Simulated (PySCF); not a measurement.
Input file:

```
{"job": {"kind": "uv", "xc": "wB97X-D", "basis": "def2-SVPD", "ip": false, "nstates": 15}, "charge": 0, "multiplicity": 1}
Cu     0.140108    -0.131911    -2.356230
C      0.028527    -0.037594    -0.457948
N      0.664977     0.833835     0.361018
C      1.573752     1.855185    -0.108971
C      0.329961     0.620230     1.680103
C     -0.544626    -0.420424     1.690743
N     -0.711591    -0.804036     0.378015
C     -1.561921    -1.885039    -0.066923
H      1.197671     2.856707     0.145788
H      2.572123     1.717128     0.330242
H      1.646181     1.765142    -1.200580
H      0.733310     1.216721     2.494282
H     -1.052467    -0.911231     2.516631
H     -1.482814    -1.948007    -1.159774
H     -1.237643    -2.839032     0.373386
H     -2.609167    -1.693134     0.208109
I      0.285077    -0.195137    -4.767650
```

Run with:

```sh
OMP_NUM_THREADS=1 python probes_run.py task.json out
```

Geometry: PBE0-D3(BJ)/def2-SVP; core potentials replace the inner electrons of I.

These are results of PySCF, wB97X-D/def2-SVPD, SCF density, gas phase, scalar-relativistic core potentials on the heavy atoms, not measurements.

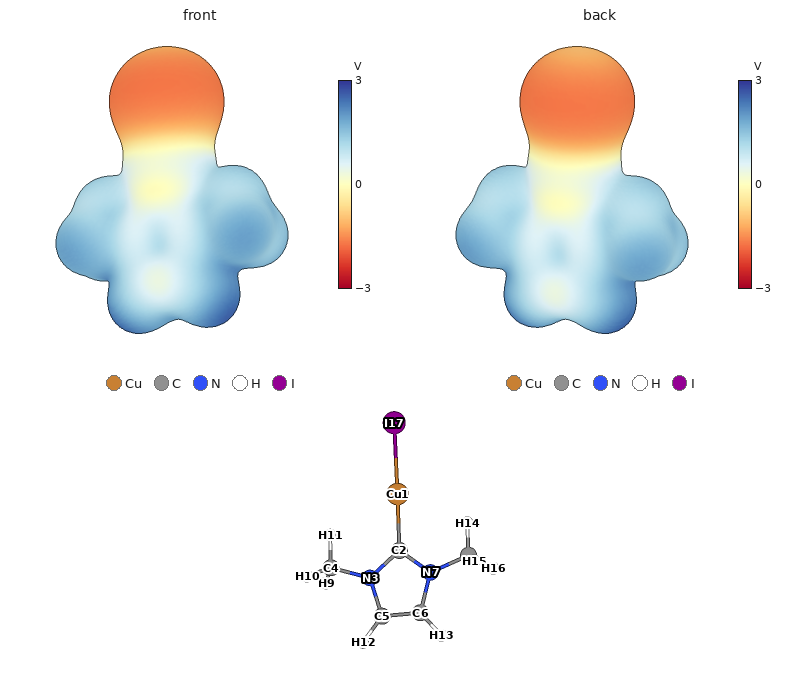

C₅H₈CuIN₂ (Cu(IMe)I). The electrostatic potential painted on the density surface at 0.004 e/bohr³, seen from the front and from behind; red is negative and blue positive. The bare structure is drawn below in the same view.

Question: Which sites attract a positive test charge, and which a negative one?

Answer: A positive charge is drawn to the negative regions and a negative charge to the positive ones. The most negative region (about −1.7 V, or −39 kcal/mol for a unit charge) lies over I17, the most positive (about +2.5 V, or +58 kcal/mol for a unit charge) over H12 and H13.

Question: What dipole moment does the calculation give?

Answer: Its dipole moment is 11.10 D.

Time and hardware: the TDDFT wB97X-D/def2-SVPD run behind this (17 atoms in its input) took 3.2 min on one thread of Arm Neoverse V2, with a peak memory of 1.6 GiB. The host was shared, so the time is rough.
